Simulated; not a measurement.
# NaMn: a trial structure relaxed

Aim: relax NaMn from this start, CoSn type (P6/mmm, No. 191), and see where it ends.

Method: DFT PBE, scalar-relativistic, plane waves, PAW.

## Step 1: The system as given

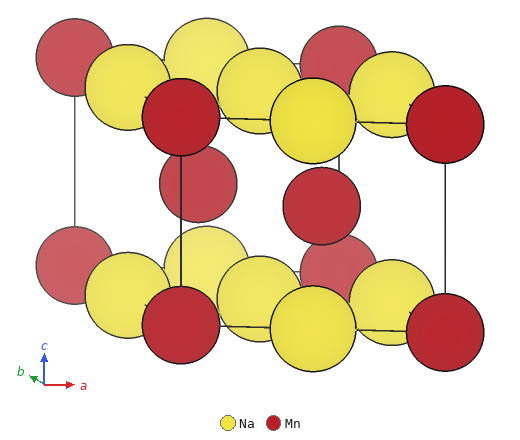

The starting structure, seen slightly off an axis (sodium yellow, manganese red). Atoms on the faces are drawn again on the opposite ones.

Structure file:

```
CELL_PARAMETERS angstrom
5.17073 0.00000 0.00000
-2.58536 4.47798 0.00000
0.00000 0.00000 4.17184
ATOMIC_POSITIONS crystal
Na 0.50000 0.00000 0.00000
Na 0.50000 0.50000 0.00000
Na 0.00000 0.50000 0.00000
Mn 0.00000 0.00000 0.00000
Mn 0.33333 0.66667 0.50000
Mn 0.66667 0.33333 0.50000
```

## Step 2: Probe: one point at the start

Input file input.yaml:

```yaml
crystal:
  lattice:
    - [5.1707283618, 0.0, 0.0]
    - [-2.5853641809, 4.4779821174, 0.0]
    - [0.0, 0.0, 4.1718376556]
  atoms:
    - { symbol: Na, position: [0.5, 0.0, 0.0] }
    - { symbol: Na, position: [0.5, 0.5, 0.0] }
    - { symbol: Na, position: [0.0, 0.5, 0.0] }
    - { symbol: Mn, position: [0.0, 0.0, 0.0], spin: 4.0 }
    - { symbol: Mn, position: [0.3333333333, 0.6666666667, 0.5], spin: 4.0 }
    - { symbol: Mn, position: [0.6666666667, 0.3333333333, 0.5], spin: 4.0 }
basis:
  ecutwfc: 420
kpoints:
  mp_grid: { grid: [6, 6, 4] }
hamiltonian:
  xc: pbe
scf:
  occupations: { method: gaussian, width: 0.1 }
  lower_state_search: "off"
output:
  forces: true
  stress: true
  eigenvalues: true
  populations: true
magnetization:
  spin_polarized: true
```

Run with:

```bash
$ dft run input.yaml --threads 1 --pin off --max-ram 2560MiB --backend cpu --events-out ev --progress --plain --runs-dir out
```

Log:

```text
[... 47 lines left out ...]
SCF 1 converged in 16 iterations: F = -16143.961155 eV  dr2 = 1.19e-8
SCF converged after 16 iterations
an eigenvalue changed by more than its tolerance at an iteration that met the thresholds in force, so the SCF went on 1 time: the last check found none over its tolerance
Magnetization: 11.5191 μB (41.7596 up, 30.2404 down)
Absolute magnetization: 11.9157 μB (∫|ρ↑−ρ↓|, with the PAW one-centre terms)
Spin contamination: 0.3637 ħ² per cell (⟨S²⟩ above its minimum at these occupations)
Per-site moments (μB) at R_I (Å): [(-0.006380559649361574, 1.058051913154931), (-0.006380559649362357, 1.0580519131549313), (-0.0063805596493625326, 1.0580519131549309), (3.781996832475102, 1.0664627246227392), (3.582502300987071, 1.058051913154931), (3.5825023009870716, 1.0580519131549309)]
Free energy (F): -16143.961155 eV
Harris-Foulkes:  -16143.961155 eV  (|F-HF|=1.04e-8)
Internal energy: -16143.932872 eV  (E = F + TS)
E sigma→0 (E₀):  -16143.947014 eV
Entropy (-TS):   -0.028283 eV (-4.714 meV/atom)
Fermi energy:    9.977312 eV
--- Per-component energies (eV) ---
  E_band       = -1431.560622
  E_kinetic    = 1280.639857
  E_local      = -10272.118447  (includes V_loc(G=0)·N_el)
  E_nonlocal   = 1107.679260
  E_hartree    = 4039.971176
  E_xc         = -453.923063
  E_vxc        = -581.370453  (∫ρ·V_xc dr)
  E_paw        = -4709.669005  (= ΣΔE_a)
  E_vpaw       = -1046.333500  (= ΣTr[D̂ρ^β])
  E_aug_tail   = -0.000057  (compensation charges beyond the density's cutoff)
  E_ewald      = -7136.512593
  E_smearing   = -0.028283  (= −TS)
  E_closure    = -0.000000  (closes the sum)
  Σ components = -16143.961155   (vs F -16143.961155, Δ=0.00e0)
--- Forces (eV/Å), atoms counted from 1 ---
  atom   1  Na     0.00000000    -0.00000000     0.00000000
  atom   2  Na    -0.00000000    -0.00000000     0.00000000
  atom   3  Na     0.00000000    -0.00000000     0.00000000
  atom   4  Mn    -0.00000000    -0.00000000     0.00000000
  atom   5  Mn     0.00000000     0.00000000     0.00000000
  atom   6  Mn     0.00000000    -0.00000000     0.00000000
  max |Σ_I F_I| component: 1.55e-29 eV/Å
--- Stress (GPa, compression-positive) ---
       23.892927       0.000000       0.000000
        0.000000      23.892927       0.000000
        0.000000       0.000000      27.852417
  P = ⅓ Tr σ = 25.2128 GPa (252.128 kbar)
--- Band table (eV; the first three rows and the last of 42) ---
  k-point 0 ↑: bands = ["-71.1802", "-70.9329", "-70.9262", "-42.7756", "-42.6820", "-42.6820", "-40.0282", "-40.0282", "-39.8301", "-39.7481", "-39.7396", "-39.7143", "-39.7143", "-39.6773", "-39.6773", "-15.2016", "-14.8581", "-14.8581", "-14.7050", "-14.5971", "-14.5971", "-14.4774", "-14.4573", "-14.4573", "3.6298", "6.6992", "6.9554", "6.9554", "7.2507", "7.3715", "7.3715", "7.3897", "7.3897", "7.4724", "7.4724", "7.5281", "7.5281", "7.5455", "8.0634", "8.0634", "10.9852", "11.7664", "12.0366", "12.0366", "12.1695", "12.3206", "12.3206", "16.0440", "16.0711", "19.1211", "20.1366"]
  k-point 1 ↑: bands = ["-71.1802", "-70.9329", "-70.9261", "-42.7784", "-42.6813", "-42.6813", "-40.0281", "-40.0281", "-39.8303", "-39.7445", "-39.7402", "-39.7153", "-39.7153", "-39.6772", "-39.6772", "-15.1943", "-14.8587", "-14.8587", "-14.7185", "-14.5968", "-14.5968", "-14.4772", "-14.4577", "-14.4577", "4.2153", "6.7170", "6.7787", "6.7787", "7.1597", "7.1597", "7.4160", "7.4785", "7.4785", "7.5403", "7.5403", "7.5830", "7.6590", "7.6590", "8.1205", "8.1205", "9.1153", "12.2795", "12.3321", "12.4835", "12.4835", "12.6581", "12.6581", "14.6770", "16.6255", "16.9908", "16.9908"]
  k-point 2 ↑: bands = ["-71.1802", "-70.9329", "-70.9261", "-42.7811", "-42.6805", "-42.6805", "-40.0281", "-40.0281", "-39.8305", "-39.7409", "-39.7408", "-39.7164", "-39.7164", "-39.6772", "-39.6772", "-15.1870", "-14.8592", "-14.8592", "-14.7319", "-14.5966", "-14.5966", "-14.4771", "-14.4580", "-14.4580", "5.6710", "5.8288", "6.6543", "6.6543", "7.0349", "7.0349", "7.5019", "7.5019", "7.5541", "7.6030", "7.6216", "7.6216", "7.7136", "7.7136", "7.9706", "8.1649", "8.1649", "12.5826", "13.0760", "13.0760", "13.0901", "13.2462", "13.2462", "13.4170", "14.7027", "15.3261", "15.3261"]
  k-point 20 ↓: bands = ["-67.1012", "-67.0634", "-67.0634", "-42.7355", "-42.7355", "-42.6854", "-36.0694", "-36.0694", "-36.0393", "-36.0393", "-35.8686", "-35.8413", "-35.8413", "-35.8141", "-35.7894", "-14.9220", "-14.9220", "-14.7823", "-14.6681", "-14.6681", "-14.6039", "-14.6039", "-14.6017", "-14.5704", "8.0679", "8.1726", "8.1726", "8.6135", "8.6135", "8.8721", "10.2499", "10.2499", "10.3740", "10.5431", "10.5431", "10.7521", "10.7521", "11.1911", "11.2206", "11.8203", "11.8203", "12.0576", "12.0595", "12.1464", "12.1464", "15.8890", "15.8890", "17.3849", "17.3849", "17.7019", "21.5274"]
--- Löwdin populations: 6 sites ---
  site symbol       q [e]    m [muB]
     0     Na      8.8916    -0.0611
     1     Na      8.8916    -0.0611
     2     Na      8.8916    -0.0611
     3     Mn     14.7467     4.1175
     4     Mn     14.9186     3.8915
     5     Mn     14.9186     3.8915
  spilling = 0.010295 (of n_electrons = 72.000000)
```

Wall time 25 s (1 thread of Arm Neoverse V1, shared host); peak memory 0.44 GiB.

Per atom:

| atom | moment in the atom's sphere (μB) | Löwdin electrons |
| --- | --- | --- |
| Na1 | -0.01 | 8.89 |
| Na2 | -0.01 | 8.89 |
| Na3 | -0.01 | 8.89 |
| Mn4 | 3.78 | 14.75 |
| Mn5 | 3.58 | 14.92 |
| Mn6 | 3.58 | 14.92 |

The Löwdin counts miss 0.74 of the 72 electrons, which the atomic orbitals do not span, so they are no charges.

The probe gives pressure 25.2 GPa, largest force 0.00 eV/Å, gap on this mesh none (metal). With stress or forces this large, a rough relaxation on a coarse mesh goes ahead of the careful one.

(Continued in part 2 of 4.)
